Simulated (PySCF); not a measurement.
## NMR shielding calculation of C5H7F3

C5H7F3, computed with GIAO mPW1PW91/pcSseg-1 NMR shielding, non-relativistic, gas phase (PySCF 2.14.0).

The geometry comes from this level: GFN2-xTB. It belongs to a series of runs on one base structure; here: mPW1PW91/pcSseg-1; conv 1e-11. Figures and captions count atoms from 1; the log counts them from 0 in places.

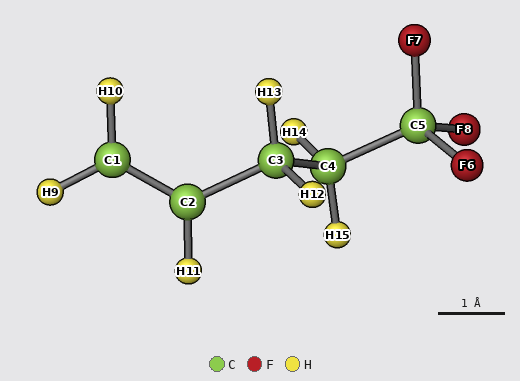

Fig. 1: The structure (ball-and-stick view, seen at a tilt; atoms are numbered from 1 in the order of the input). Bond lengths as drawn: C–C 1.32 to 1.53 Å, C–F 1.34 Å and C–H 1.08 to 1.09 Å.

### The input
```
{"job": {"kind": "nmr", "xc": "mPW1PW91", "basis": "pcSseg-1", "pop": false, "scf": {"conv": 1e-11}}, "charge": 0, "multiplicity": 1}
C     -2.616418    -0.082766    -0.244940
C     -1.566139    -0.380552     0.494654
C     -0.287188     0.398057     0.495958
C      0.876845    -0.486865     0.035665
C      2.182349     0.278204     0.041324
F      2.510627     0.727665     1.262589
F      2.156781     1.351152    -0.763859
F      3.211515    -0.480730    -0.371793
H     -3.517178    -0.670977    -0.219014
H     -2.621798     0.768229    -0.905869
H     -1.582018    -1.240623     1.150990
H     -0.081402     0.756582     1.508314
H     -0.373123     1.262340    -0.164725
H      0.706848    -0.845074    -0.981346
H      0.995886    -1.346653     0.697691
```

The first line tells a small driver script what to run in PySCF; the rest is the geometry in Å.

Machine: 1 CPU thread, shared host.

Run as:
```bash
OMP_NUM_THREADS=1 python <driver script> task.json out
```

### Log
```
final grid: 128456 points
cycle   1  E = -493.9632980250  dE =  1.095e+00  |g| = 9.135e-01  |ddm| = 3.332e+00
cycle   2  E = -493.8407943826  dE =  1.225e-01  |g| = 1.314e+00  |ddm| = 1.096e+00
cycle   3  E = -494.1082634229  dE = -2.675e-01  |g| = 7.040e-02  |ddm| = 6.460e-01
cycle   4  E = -494.1091301802  dE = -8.668e-04  |g| = 3.495e-02  |ddm| = 7.560e-02
cycle   5  E = -494.1094048049  dE = -2.746e-04  |g| = 5.340e-03  |ddm| = 2.894e-02
cycle   6  E = -494.1094097048  dE = -4.900e-06  |g| = 2.666e-03  |ddm| = 6.152e-03
cycle   7  E = -494.1094114181  dE = -1.713e-06  |g| = 5.145e-04  |ddm| = 2.200e-03
cycle   8  E = -494.1094114792  dE = -6.110e-08  |g| = 1.473e-04  |ddm| = 4.957e-04
cycle   9  E = -494.1094114838  dE = -4.601e-09  |g| = 3.986e-05  |ddm| = 1.249e-04
cycle  10  E = -494.1094114842  dE = -3.363e-10  |g| = 9.301e-06  |ddm| = 3.952e-05
cycle  11  E = -494.1094114842  dE = -7.049e-12  |g| = 6.859e-06  |ddm| = 9.255e-06
cycle  12  E = -494.1094114842  dE = -7.731e-12  |g| = 1.041e-06  |ddm| = 4.032e-06
converged SCF energy = -494.1094114842

GIAO shielding tensors (ppm)
atom      isotropic    diamagn.    paramagn.     s11        s22        s33       span
  0 C       62.384     253.333    -190.949    -50.880     81.294    156.738    207.617
  1 C       41.196     256.292    -215.096    -81.954     49.961    155.581    237.535
  2 C      152.693     249.176     -96.482    139.448    148.727    169.905     30.457
  3 C      146.305     251.557    -105.252    127.965    141.155    169.797     41.832
  4 C       50.389     243.578    -193.189     46.227     48.186     56.754     10.528
  5 F      261.604     473.555    -211.951    170.254    268.545    346.014    175.760
  6 F      260.638     475.063    -214.425    169.833    266.814    345.268    175.435
  7 F      250.488     470.517    -220.029    158.914    248.288    344.262    185.348
  8 H       26.393      28.495      -2.103     23.473     25.352     30.353      6.879
  9 H       26.211      31.451      -5.241     22.742     25.517     30.373      7.631
 10 H       25.742      31.256      -5.514     23.404     24.844     28.978      5.575
 11 H       29.219      31.229      -2.010     24.643     29.663     33.351      8.708
 12 H       29.455      33.011      -3.556     24.954     30.287     33.124      8.171
 13 H       29.772      31.684      -1.912     25.976     29.816     33.524      7.548
 14 H       29.600      31.072      -1.471     25.592     29.567     33.641      8.050
```

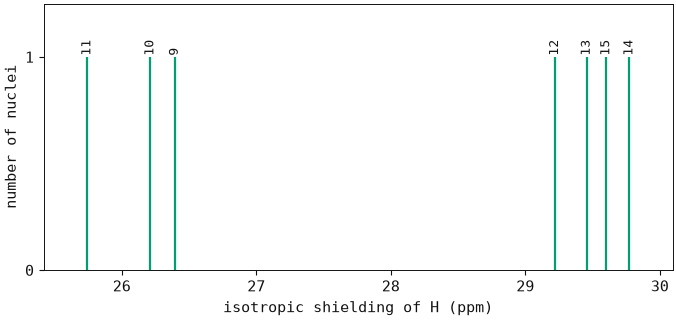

Fig. 2: Isotropic shieldings of the hydrogen nuclei in this fixed geometry, labelled by atom number; shielding grows to the right, so chemical shift grows to the left. The least shielded is H11 (25.7 ppm), the most shielded H14 (29.8 ppm).

### Summary

| quantity | value |
| --- | --- |
| outcome | converged |
| total energy | −494.109411 hartree |
| HOMO | −7.89 eV |
| LUMO | 0.11 eV |
| dipole moment | 2.28 D |
| isotropic shielding, C | 41.2 to 152.7 ppm |
| isotropic shielding, F | 250.5 to 261.6 ppm |
| isotropic shielding, H | 25.7 to 29.8 ppm |
| wall time | 23 s |
| peak memory | 0.87 GiB |

### Remarks

Settings noted for this run: mPW1PW91/pcSseg-1; conv 1e-11.

Hardware used: one thread of Intel Xeon Platinum 8488C. The machine was shared with other jobs.
